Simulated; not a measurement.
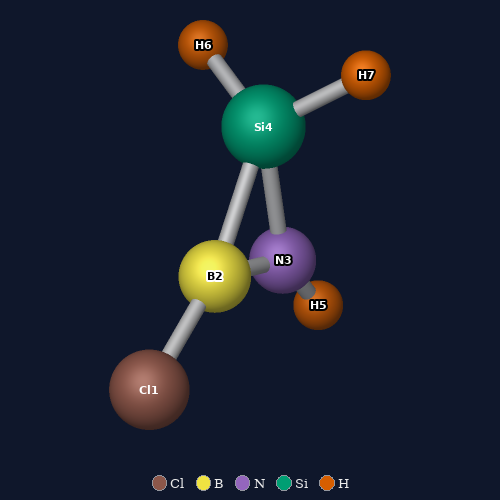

The system is BClH₃NSi (SMILES ClB1N[SiH2]1) with the probe H2O; the picture shows it without the atoms that are moved over the map. The probe is moved over a plane parallel to the molecule's main plane, 3.52 Å above it. Coordinates scanned: (1) x of the probe's O atom; (2) y of the probe's O atom. Nothing is relaxed (molecule and probe rigid, the probe upright with O nearest the plane). The scan uses a 15 × 13 grid. Energies are in meV, from the lowest grid point. Computed with an electronic-structure code, RKS PBE0-D4/def2-SVPD.

Range: x of the probe's O atom from −3.78 to 3.78 Å; y of the probe's O atom from −3.24 to 3.24 Å.

Predict the map.

Answer. The lowest grid point is at x of the probe's O atom = 0.00 Å, y of the probe's O atom = 0.00 Å. The bottom of the well lies between grid points, at about x of the probe's O atom = 0.26 Å, y of the probe's O atom = −0.21 Å, about 1.7 meV lower on the interpolated surface. It is the only kind of minimum in the scanned range. The highest grid point, x of the probe's O atom = −3.24 Å, y of the probe's O atom = −3.24 Å, lies 84 meV above the lowest. Fitted over the points near the minimum, the curvatures are about 0.025 and 0.038 eV/Å² along the soft and the stiff direction.

```csv
"y of the probe's O atom ↓, x of the probe's O atom →",−3.78,−3.24,−2.70,−2.16,−1.62,−1.08,−0.54,0.00,0.54,1.08,1.62,2.16,2.70,3.24,3.78
3.24,78,77,74,68,61,52,43,36,31,30,32,37,43,50,55
2.70,78,77,73,67,58,48,38,30,25,24,26,31,37,45,52
2.16,78,76,72,65,55,42,32,25,20,18,20,24,31,39,47
1.62,76,75,72,64,52,37,25,19,16,14,14,18,25,33,42
1.08,75,75,73,66,51,33,19,13,11,10,12,16,22,30,38
0.54,73,75,76,70,53,31,13,5,4,7,15,23,28,30,35
0.00,73,76,78,73,57,32,11,0,0,9,27,42,42,36,34
−0.54,73,76,79,75,59,36,14,1,1,15,42,61,57,41,33
−1.08,75,77,79,75,62,42,22,10,9,22,48,66,59,41,32
−1.62,77,78,79,75,65,49,34,24,20,27,43,54,49,38,34
−2.16,80,80,80,77,69,58,47,38,32,32,37,41,39,37,38
−2.70,82,82,82,79,74,66,58,50,43,39,38,38,38,40,44
−3.24,83,84,83,82,78,72,66,59,53,48,45,43,44,47,51
```

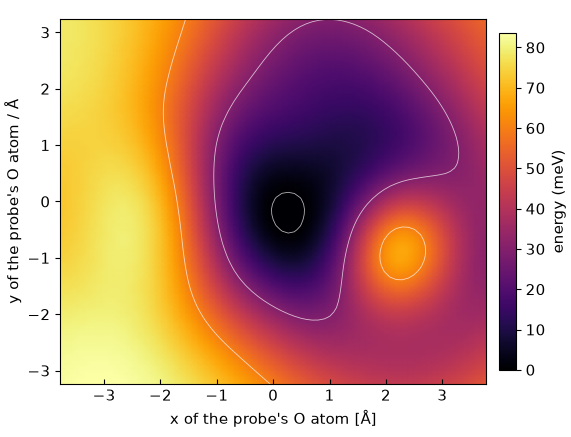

In the figure: a smooth colour map with a few white contour lines. Between grid points the surface is interpolated.

Each point was launched as `dft run input.yaml --threads 1 --pin off --max-ram 2560MiB --backend cpu --events-out ev --progress --plain --runs-dir out`. Time for the 195 points that were run: 27 min on 1 thread of Arm Neoverse V2, with other jobs on the host.
